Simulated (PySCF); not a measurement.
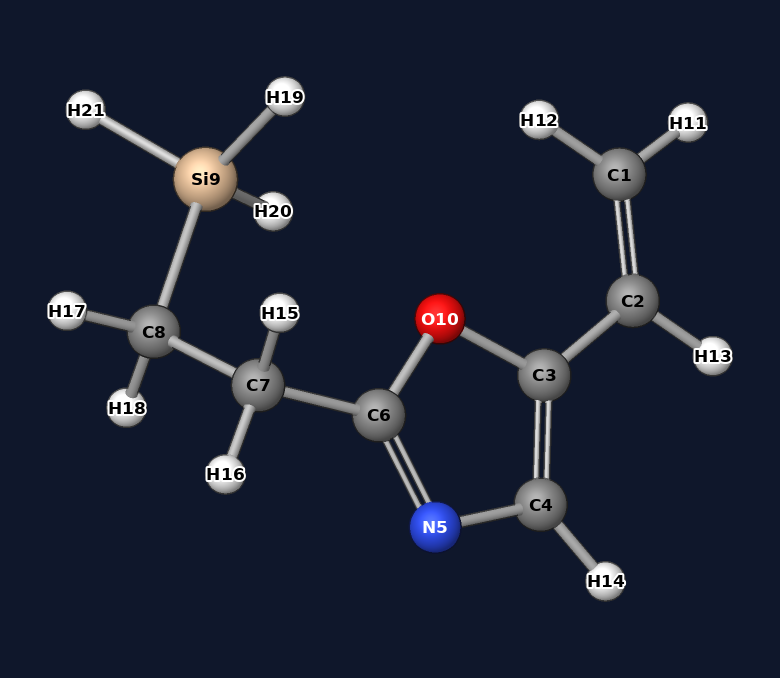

The questions are on isotropic NMR shieldings of the C atoms. The geometry was computed by an optimisation with GFN2-xTB. No frequency run is at hand to confirm it as a minimum. Level of theory: GIAO PBE0/pcSseg-1 NMR shielding, non-relativistic, gas phase (PySCF 2.14.0).

List the isotropic NMR shieldings of the C atoms.

| atom | σ (ppm) |
| --- | --- |
| C1 | 66.6 |
| C2 | 57.0 |
| C3 | 29.3 |
| C4 | 52.3 |
| C6 | 17.6 |
| C7 | 156.7 |
| C8 | 178.5 |

The geometry is semi-empirical. Around Si such bond lengths and angles can be off by a tenth of an ångström or more and by several degrees, and values that hang on the shape move with them.

Timing: the PBE0/pcSseg-1 NMR shielding run behind this (21 atoms in its input) needed 40 s (wall time) on one thread of Arm Neoverse V2, with a peak memory of 1 GiB. The host was shared, so the time is rough.
